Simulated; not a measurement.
## Single-point calculation, with input and output: LuGaAs2

LuGaAs2 (P4/mmm, 4 atoms in the cell), computed with independent-particle optics of PBE bands, plane waves, PAW, no spin polarisation.

The structure was built on a prototype by a generator; it need not be a known phase. The geometry comes from this level: r2SCAN. Figures and captions count atoms from 1; the log counts them from 0 in places.

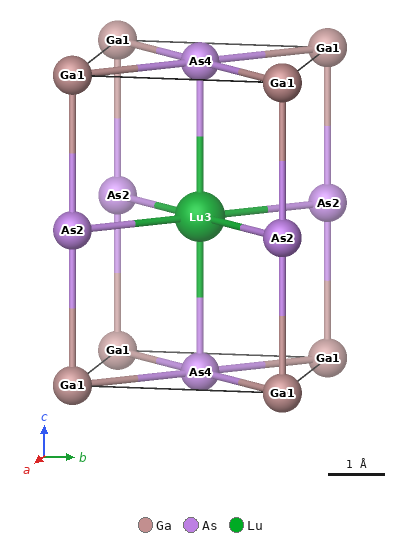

Figure 1. The input geometry (ball-and-stick view of the cell of the calculation, seen slightly off an axis; atoms are numbered from 1 in the order of the input). An atom can appear more than once, as a periodic image. Near neighbours in the periodic cell (some may lie outside the picture): Ga has 6 As at 2.76 to 2.86 Å; As has 2 Ga at 2.86 Å and 4 Lu at 2.76 Å; Lu has 6 As at 2.76 to 2.86 Å; As has 4 Ga at 2.76 Å and 2 Lu at 2.86 Å.

**Input file**
```yaml
crystal:
  lattice:
    - [3.897630403, 0.0, 0.0]
    - [0.0, 3.897630403, 0.0]
    - [0.0, 0.0, 5.7118711213]
  atoms:
    - { symbol: Ga, position: [0.0, 0.0, 0.0] }
    - { symbol: As, position: [0.0, 0.0, 0.5] }
    - { symbol: Lu, position: [0.5, 0.5, 0.5] }
    - { symbol: As, position: [0.5, 0.5, 0.0] }
kpoints:
  mp_grid: { grid: [6, 6, 4] }
hamiltonian:
  xc: pbe
scf:
  occupations: { method: fermi_dirac, width: 0.02 }
output:
  optics:
    e_range: [0, 12]
    de: 0.05
    sigma: 0.1
    bands: { spectra_wanted_up_to: 12 }
```

Machine: 4 threads of Arm Neoverse V1, 24 GiB of memory available, shared host.

Run as:
```bash
dft run input.yaml --threads 4 --pin off --max-ram 3686MiB --backend cpu --events-out ev --progress --plain --runs-dir out
```

**The program's output**
```
Engine: dft, aarch64-unknown-linux-gnu
Pseudopotentials: kind: paw
Pseudopotential: Ga, paw, valence charge 13, recommended cutoff 420 eV (normal), Ga.paw
Pseudopotential: As, paw, valence charge 15, recommended cutoff 420 eV (normal), As.paw
Pseudopotential: Lu, paw, valence charge 25, recommended cutoff 420 eV (normal), Lu.paw
Functional definition: PBE
  parameter kappa = 0.804
  parameter beta = 0.06672455060314922
  exchange = pbe_x(kappa = kappa, mu = beta*pi^2/3)
  correlation = pbe_c(beta = beta)
Crystal: 4 atoms, lattice volume = 86.772 Å³
Basis set: ecut = 420 eV, 1707 PW (Γ)
Bands: 41, of which v1, the nominal top of the filled ones, is band 34 counted from 1 (33 counted from 0)
Symmetry: 16 space group operations
Space group: P4/mmm (ITA 123), of the structure as read, at distance tolerance 4.4e-5 Å
k-points: 30 of 144
Non-local potential: Ga, projectors of the file, l = 0: 2, l = 1: 2, l = 2: 3, l = 3: 1
Non-local potential: As, projectors of the file, l = 0: 2, l = 1: 2, l = 2: 3, l = 3: 1
Non-local potential: Lu, projectors of the file, l = 0: 3, l = 1: 2, l = 2: 2, l = 3: 3
PAW form: soft (Blöchl's): semilocal exchange-correlation on the pseudo side does not see the compensation charge
PAW one-centre angular grid: Ga, 590 points (default); XC on 64 Gauss nodes
PAW one-centre angular grid: As, 590 points (default); XC on 64 Gauss nodes
PAW one-centre angular grid: Lu, 590 points (default); XC on 64 Gauss nodes
Initial density: superposition of atomic densities (neutral atoms: chi_scale 0, normalization atom), corrected by the library's trained network
Initial wavefunctions: pseudopotential atomic-orbital guess
Functional: x = pbe(κ = 0.804, μ = 0.2195149727645171), c = pbe(β = 0.06672455060314922)
SCF iter   1: F=—  HF=-28230.133023 eV  |F-HF|=—  |Δ(HF+E_count)|=         —  Δρ=1.83e-3  dr2=3.11e-3  ethr=1.77e-3  ⟨swp⟩=5.9  Hψ=5117  notcnv=0  defer=1
preconditioner: auto → Kerker (q_TF=auto, 2.620 Å⁻¹)  [metal: Δε(μ)=0.024 eV  Ē_g=13.291 eV  σ=0.020 eV  W_gap=0.28  n_scr=28 (ndim 8)  ℏωp=27.0 eV  f_vac=0.000  D(μ)=3.55/eV (n_scr^D=28)]
SCF iter   2: F=—  HF=-28230.130985 eV  |F-HF|=—  |Δ(HF+E_count)|=   2.04e-3  Δρ=1.10e-3  dr2=1.11e-3  ethr=4.57e-6  ⟨swp⟩=2.9  Hψ=3193  notcnv=0  defer=45
SCF iter   3: F=—  HF=-28230.131124 eV  |F-HF|=—  |Δ(HF+E_count)|=   1.39e-4  Δρ=5.18e-4  dr2=1.96e-4  ethr=1.63e-6  ⟨swp⟩=2.3  Hψ=2083  notcnv=0  defer=45
SCF iter   4: F=—  HF=-28230.130925 eV  |F-HF|=—  |Δ(HF+E_count)|=   1.99e-4  Δρ=1.87e-4  dr2=2.63e-5  ethr=2.88e-7  ⟨swp⟩=3.0  Hψ=2940  notcnv=0  defer=45
SCF iter   5: F=—  HF=-28230.130914 eV  |F-HF|=—  |Δ(HF+E_count)|=   1.12e-5  Δρ=9.53e-5  dr2=6.15e-6  ethr=3.86e-8  ⟨swp⟩=2.3  Hψ=2019  notcnv=0  defer=45
SCF iter   6: F=—  HF=-28230.130921 eV  |F-HF|=—  |Δ(HF+E_count)|=   7.09e-6  Δρ=2.78e-5  dr2=7.53e-7  ethr=9.04e-9  ⟨swp⟩=2.0  Hψ=1917  notcnv=0  defer=45
SCF iter   7: F=—  HF=-28230.130921 eV  |F-HF|=—  |Δ(HF+E_count)|=   1.53e-7  Δρ=1.41e-5  dr2=1.72e-7  ethr=1.11e-9  ⟨swp⟩=2.4  Hψ=2320  notcnv=0  defer=45
SCF iter   8: F=—  HF=-28230.130921 eV  |F-HF|=—  |Δ(HF+E_count)|=   5.55e-8  Δρ=6.44e-6  dr2=2.77e-8  ethr=2.52e-10  ⟨swp⟩=2.8  Hψ=2272  notcnv=0  defer=45
SCF iter   9: F=—  HF=-28230.130921 eV  |F-HF|=—  |Δ(HF+E_count)|=   1.19e-8  Δρ=2.08e-6  dr2=5.68e-9  ethr=4.07e-11  ⟨swp⟩=3.0  Hψ=2667  notcnv=0  defer=45
SCF iter  10: F=—  HF=-28230.130921 eV  |F-HF|=—  |Δ(HF+E_count)|=  3.27e-10  Δρ=6.92e-7  dr2=6.38e-10  ethr=8.35e-12  ⟨swp⟩=2.5  Hψ=2274  notcnv=0  defer=45
SCF iter  11: F=—  HF=-28230.130921 eV  |F-HF|=—  |Δ(HF+E_count)|=  9.82e-11  Δρ=3.00e-7  dr2=1.27e-10  ethr=1.00e-12  ⟨swp⟩=3.0  Hψ=2358  notcnv=0  defer=45
SCF iter  12: F=—  HF=-28230.130921 eV  |F-HF|=—  |Δ(HF+E_count)|=  1.82e-11  Δρ=1.30e-7  dr2=1.93e-11  ethr=1.00e-12  ⟨swp⟩=2.1  Hψ=2086  notcnv=0  defer=45
SCF iter  13: F=—  HF=-28230.130921 eV  |F-HF|=—  |Δ(HF+E_count)|=  3.64e-11  Δρ=5.42e-8  dr2=2.92e-12  ethr=1.00e-12  ⟨swp⟩=10.1  Hψ=5649  notcnv=0
SCF iter  14: F=-28230.130921 eV  HF=-28230.130921 eV  |F-HF|=7.28e-12  |Δ(HF+E_count)|=  7.28e-12  Δρ=3.87e-8  dr2=1.25e-12  ethr=1.00e-12  ⟨swp⟩=4.0  Hψ=4150  notcnv=0
SCF 1 converged in 14 iterations: F = -28230.130921 eV  dr2 = 1.25e-12
  greatest PAW one-centre occupation: 0.999 electrons in one spin orbital (limit 2), on the As atom at site 3 (counted from 0), in its partial waves of l = 2
```

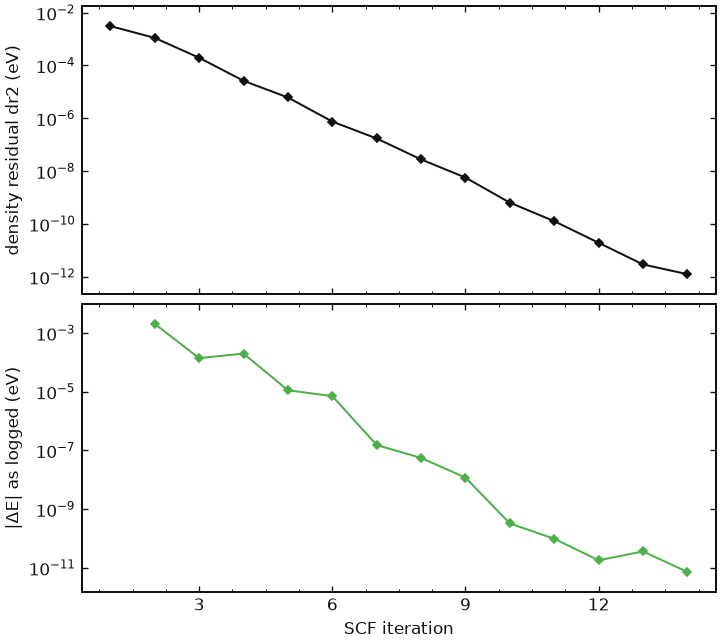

Figure 2. Convergence of the self-consistent field: density residual dr2 and size of the energy change against the SCF iteration. The residual falls at every step.

```
NSCF: frozen V_eff on 30 k-points
Optics k sum: 0 of 30 k-points
Optics k sum: 2 of 30 k-points
Optics k sum: 3 of 30 k-points
Optics k sum: 5 of 30 k-points
Optics k sum: 6 of 30 k-points
Optics k sum: 8 of 30 k-points
Optics k sum: 9 of 30 k-points
Optics k sum: 11 of 30 k-points
Optics k sum: 12 of 30 k-points
Optics k sum: 14 of 30 k-points
Optics k sum: 15 of 30 k-points
Optics k sum: 17 of 30 k-points
Optics k sum: 18 of 30 k-points
Optics k sum: 20 of 30 k-points
Optics k sum: 21 of 30 k-points
Optics k sum: 23 of 30 k-points
Optics k sum: 24 of 30 k-points
Optics k sum: 26 of 30 k-points
Optics k sum: 27 of 30 k-points
Optics k sum: 29 of 30 k-points
Optics k sum: 30 of 30 k-points
Optics k sum: 0 of 30 k-points
Optics k sum: 2 of 30 k-points
Optics k sum: 3 of 30 k-points
Optics k sum: 5 of 30 k-points
Optics k sum: 6 of 30 k-points
Optics k sum: 8 of 30 k-points
Optics k sum: 9 of 30 k-points
Optics k sum: 11 of 30 k-points
Optics k sum: 12 of 30 k-points
Optics k sum: 14 of 30 k-points
Optics k sum: 15 of 30 k-points
Optics k sum: 17 of 30 k-points
Optics k sum: 18 of 30 k-points
Optics k sum: 20 of 30 k-points
Optics k sum: 21 of 30 k-points
Optics k sum: 23 of 30 k-points
Optics k sum: 24 of 30 k-points
Optics k sum: 26 of 30 k-points
Optics k sum: 27 of 30 k-points
Optics k sum: 29 of 30 k-points
Optics k sum: 30 of 30 k-points
Optics k sum: 0 of 30 k-points
Optics k sum: 2 of 30 k-points
Optics k sum: 3 of 30 k-points
Optics k sum: 5 of 30 k-points
Optics k sum: 6 of 30 k-points
Optics k sum: 8 of 30 k-points
Optics k sum: 9 of 30 k-points
Optics k sum: 11 of 30 k-points
Optics k sum: 12 of 30 k-points
Optics k sum: 14 of 30 k-points
Optics k sum: 15 of 30 k-points
Optics k sum: 17 of 30 k-points
Optics k sum: 18 of 30 k-points
Optics k sum: 20 of 30 k-points
Optics k sum: 21 of 30 k-points
Optics k sum: 23 of 30 k-points
Optics k sum: 24 of 30 k-points
Optics k sum: 26 of 30 k-points
Optics k sum: 27 of 30 k-points
Optics k sum: 29 of 30 k-points
Optics k sum: 30 of 30 k-points
Optics k sum: 0 of 30 k-points
Optics k sum: 2 of 30 k-points
Optics k sum: 3 of 30 k-points
Optics k sum: 5 of 30 k-points
Optics k sum: 6 of 30 k-points
Optics k sum: 8 of 30 k-points
Optics k sum: 9 of 30 k-points
Optics k sum: 11 of 30 k-points
Optics k sum: 12 of 30 k-points
Optics k sum: 14 of 30 k-points
Optics k sum: 15 of 30 k-points
Optics k sum: 17 of 30 k-points
Optics k sum: 18 of 30 k-points
Optics k sum: 20 of 30 k-points
Optics k sum: 21 of 30 k-points
Optics k sum: 23 of 30 k-points
Optics k sum: 24 of 30 k-points
Optics k sum: 26 of 30 k-points
Optics k sum: 27 of 30 k-points
Optics k sum: 29 of 30 k-points
Optics k sum: 30 of 30 k-points
output.optics: what the bands over the 63 summed would add to eps1, eps2 and the energy-loss function is held between a lower and an upper bound (7 Lanczos steps). eps1, eps2 and their loss function (loss_summed_bands) are given on every row as the summed bands alone make them. Along an axis, on a row where the two bounds hold the loss function to about 1 % of the greater of itself and 0.5 % of |1/eps|, its cell (loss_completed) is given, with the completed eps1 and eps2 that it is formed of (a cell that is left empty reads nan in the table and null in the record). The two bounds hold it so along every axis on all 240 rows up to 12.000 eV. The run works to bound the rows up to 12.000 eV and no higher ones: a peak of the loss function over that energy may be left empty with no warning. To have the run work for it, set output.optics.bands.spectra_wanted_up_to to a higher energy. perfect_screening_sum, loss_f_sum_n_eff and, beside carriers, perfect_screening_limit are those of loss_summed_bands: over the bounded function the two sums would run over rows that are not all bounded, and lack what the bands left out lay past the top of the energy grid. Bounded is said of the bands left out alone, which are those that the basis at basis.ecutwfc holds: it says nothing of that cutoff, of the k-point mesh, of what the sum inside its cells errs by (eps2_relative_error), of the factors of all_electron_strengths, nor of how far the SCF is converged. The bands left out are taken at the k-points, and what their mean over the points' cells stands off that by is in neither bound: the run's estimate of it, which the test of a row counts in, is 0.03 % of |eps| at the most among the values given; where the mean stood off by over 0.5 % the points' spread read 0.1 to 3 times that
SCF converged after 14 iterations
Free energy (F): -28230.130921 eV
Harris-Foulkes:  -28230.130921 eV  (|F-HF|=7.28e-12)
Internal energy: -28230.126504 eV  (E = F + TS)
E sigma→0 (E₀):  -28230.128713 eV
Entropy (-TS):   -0.004417 eV (-1.104 meV/atom)
Fermi energy:    11.452566 eV
--- Per-component energies (eV) ---
  E_band       = -470.664547
  E_kinetic    = 742.400294
  E_local      = -12023.255448  (includes V_loc(G=0)·N_el)
  E_nonlocal   = -341.676781
  E_hartree    = 5610.956756
  E_xc         = -447.212883
  E_vxc        = -476.746270  (∫ρ·V_xc dr)
  E_paw        = -13032.505298  (= ΣΔE_a)
  E_vpaw       = 406.700158  (= ΣTr[D̂ρ^β])
  E_aug_tail   = -0.000067  (compensation charges beyond the density's cutoff)
  E_ewald      = -8738.833078
  E_smearing   = -0.004417  (= −TS)
  E_closure    = 0.000000  (closes the sum)
  Σ components = -28230.130921   (vs F -28230.130921, Δ=0.00e0)
--- Band table (eV; the first three rows and the last of 30) ---
  k-point 0: bands = ["-44.3174", "-23.5265", "-23.5229", "-23.4176", "-23.4176", "-23.3952", "-23.1760", "-23.1422", "-23.1422", "-23.0889", "-23.0694", "-15.0666", "-15.0042", "-15.0042", "-3.3494", "-3.2790", "-3.2775", "-3.2637", "-3.2637", "-0.5785", "1.3711", "6.8632", "6.8632", "6.8683", "6.9041", "6.9157", "6.9157", "6.9198", "7.2621", "9.0552", "9.8983", "9.8983", "11.7223", "12.1612", "12.1612", "12.1884", "14.4726", "14.4726", "14.6841", "15.0273", "15.9171"]
  k-point 1: bands = ["-44.3174", "-23.5265", "-23.5229", "-23.4176", "-23.4176", "-23.3958", "-23.1760", "-23.1422", "-23.1422", "-23.0889", "-23.0694", "-15.0669", "-15.0041", "-15.0041", "-3.3447", "-3.2790", "-3.2775", "-3.2639", "-3.2639", "-0.3401", "1.0440", "6.8308", "6.8635", "6.8635", "6.9038", "6.9195", "6.9195", "6.9198", "7.3323", "9.2744", "9.9204", "9.9204", "11.4719", "11.7713", "11.8316", "11.8316", "14.6918", "15.1630", "15.1630", "15.7589", "16.5521"]
  k-point 2: bands = ["-44.3174", "-23.5265", "-23.5229", "-23.4176", "-23.4176", "-23.3965", "-23.1760", "-23.1422", "-23.1422", "-23.0889", "-23.0694", "-15.0671", "-15.0040", "-15.0040", "-3.3401", "-3.2790", "-3.2774", "-3.2641", "-3.2641", "0.1689", "0.4470", "6.8042", "6.8637", "6.8637", "6.9036", "6.9198", "6.9233", "6.9233", "7.9254", "8.3117", "9.9445", "9.9445", "11.5842", "11.5842", "11.8232", "12.4563", "14.6996", "14.8021", "15.8712", "15.8712", "16.1937"]
  k-point 29: bands = ["-44.3135", "-23.5276", "-23.5201", "-23.4180", "-23.4180", "-23.3954", "-23.1753", "-23.1426", "-23.1426", "-23.0884", "-23.0660", "-15.0856", "-15.0856", "-15.0507", "-3.3695", "-3.2950", "-3.2726", "-3.2726", "-3.2361", "1.3337", "2.0757", "6.1021", "6.8836", "6.8836", "6.9241", "6.9246", "6.9246", "6.9349", "6.9700", "7.3105", "7.3105", "9.0351", "9.2701", "9.2701", "13.1596", "14.3719", "14.3719", "14.7132", "15.3325", "17.0605", "17.8996"]
```

**Results in brief**

| quantity | value |
| --- | --- |
| outcome | converged |
| space group (tolerance 0.01 Å) | P4/mmm (123) |
| electrons treated | 68 |
| free energy | −28230.1309 eV |
| Fermi energy | 11.453 eV |
| band gap | none (metallic) |
| wall time | 2.2 min (CPU time 4.9 min) |
| peak memory | 1.1 GiB |

**Remarks**

The program warns: the optical spectrum is taken on partly filled bands.
